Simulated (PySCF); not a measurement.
## Electronic structure of F₃H₃SSiTi ((F)3Ti-S-SiH3) in real space

```xyz
9

Ti   -0.6993    1.3798    0.6233
F    -1.9527    2.5619    0.5517
F    -0.7063    0.5323    2.1310
F     0.8671    2.0893    0.4373
S    -1.0391   -0.0901   -1.0645
Si    0.6440   -1.4104   -0.7230
H     0.5810   -1.9659    0.6593
H     1.9239   -0.6693   -0.9080
H     0.5141   -2.4970   -1.7327
```

Geometry: PBE0-D3(BJ)/def2-SVP.

These are results of PySCF 2.14.0, PBE0/def2-SVPD, SCF density, gas phase, not measurements.

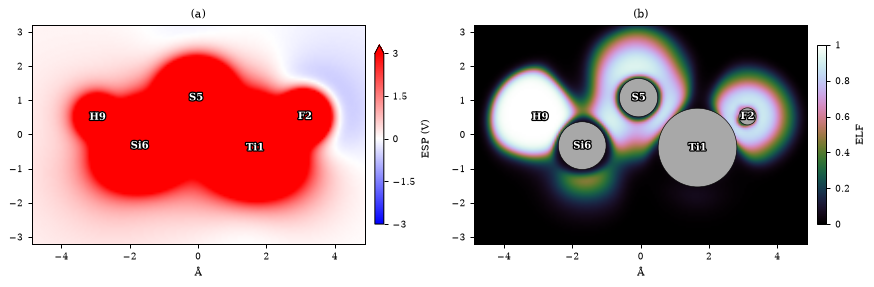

Figure 1. (a) electrostatic potential; (b) electron localisation function on the plane of atoms S5, Si6 and H9. Grey discs cover the atomic cores in the ELF map.

> Interpret the plot.

- The section cuts through Ti, F, S, Si and H sites.
- Ti–F (1.72 Å): the ELF peaks at about 0.85 in the valence shell of F, 0.5 Å from its nucleus, and drops to about 0.20 between the two atoms.
- Si–S (2.17 Å): the ELF peaks at about 0.90 between the atoms; a shared electron pair.
- Ti–S (2.26 Å): the ELF peaks at about 0.85 in the valence shell of S, 0.9 Å from its nucleus, and is about 0.55 at the midpoint.
- Si–H (1.49 Å): the ELF climbs to about 1 towards the hydrogen, as it does in any bond to H.
- In this plane, outside the dense part of the molecule, the potential is most negative (−0.6 V) near F2.

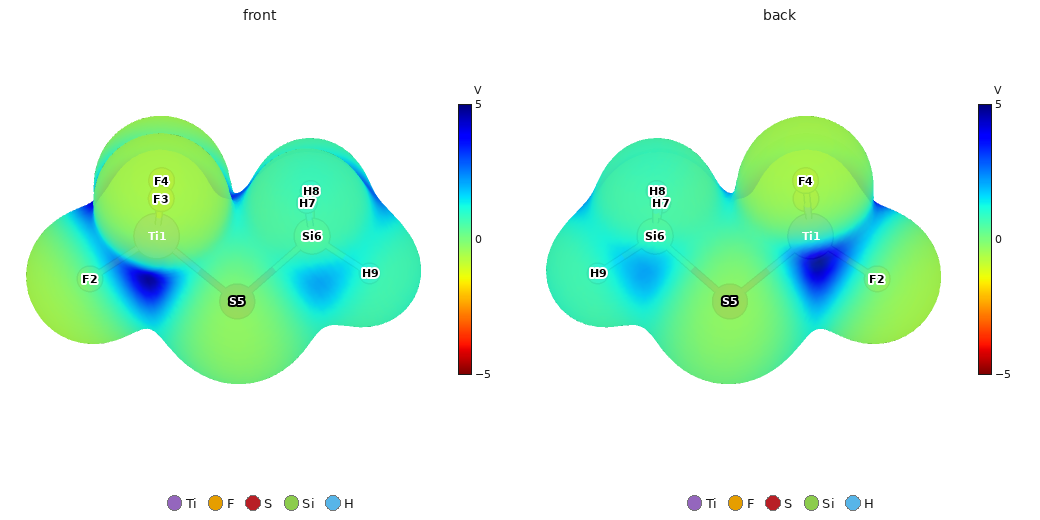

Figure 2. The electrostatic potential painted on the density surface at 0.004 e/bohr³, seen from the front and from behind; the colour scale runs from red (negative) to blue (positive).

> Describe the electrostatic potential map.

The most negative region (about −0.6 V) lies over F2, F3 and F4, the most positive (about +4.6 V) over Ti1.

> How polar is the molecule by this calculation?

Its dipole moment is 1.59 D.

The TDDFT PBE0/def2-SVPD run behind this (9 atoms in its input) took 1.7 min of wall time on one thread of Arm Neoverse V1, with a peak memory of 0.88 GiB. The host was shared with other jobs, which can slow a run.
